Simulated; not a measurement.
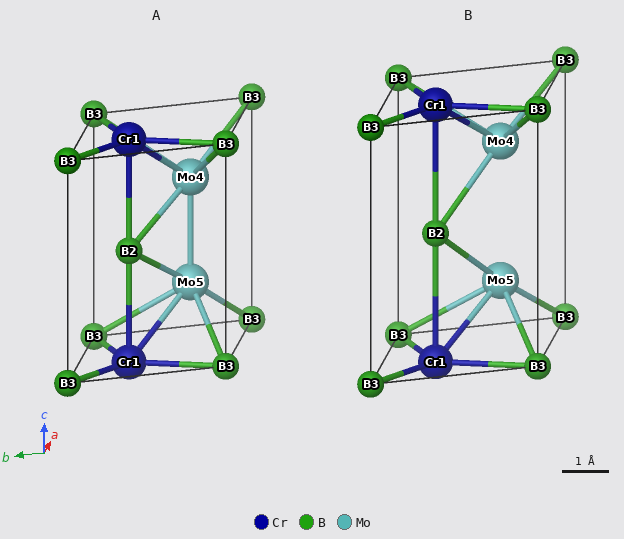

Two geometries of solid CrB$_{2}$Mo$_{2}$ (a generated structure, set up in P-6m2) (coarse preliminary run), drawn at one scale. One is the start of a relaxation, the other its converged end. A ball-and-stick model of the cell of the calculation, seen from a free direction.

Level of theory: DFT PBE, scalar-relativistic, plane waves, PAW. Settings: plane-wave cutoff 420 eV; k-point mesh 6 × 6 × 4; occupations gaussian; smearing width 0.1 eV; collinear spin; cell and atoms relaxed; force threshold 0.04 eV/Å; at most 70 steps.

Which one is relaxed?

Answer. Structure A is the relaxed one. The energy falls by 2.987 eV per cell of the calculation in 5 accepted moves (6 points after the start). Largest force component: 1.4 eV/Å at the start, 0.00093 eV/Å at the end. The pressure goes from −30.38 to −0.04 GPa. At 1 point the geometry stayed and the basis and grid were re-selected for the new cell (energy shift of 6.6 meV per cell of the calculation at most each time). The largest moves relative to the cell, 0.18 Å, are those of Mo4 and Mo5. Mo4 goes along −c. B and Cr stay in place. Cell: a = b 3.919 → 3.708 Å (−5.4 %), c 5.860 → 5.076 Å (−13.4 %). Volume −22.5 %. Near-neighbour distances that change, for instance: Mo4–Mo5 3.178 → 2.393 Å, Cr1–B2 2.930 → 2.538 Å, B2–Mo4 2.765 → 2.453 Å, Cr1–B3 2.263 → 2.141 Å. New bonds form: Mo4–Mo5 (3.18 → 2.39 Å). Bond angles that change, for instance: Mo4–B2–Mo5 70.2° → 58.4°, Mo4–B2–Mo4 90.3° → 98.2°, Mo4–B2–Mo5 131.7° → 128.2°. The space group stays P-6m2 (No. 187). The program noted that the starting moments weren't kept. Cost: 46 s on 1 thread of Intel(R) Xeon(R) 6975P-C (Granite Rapids) (shared host), peak memory 0.41 GiB.
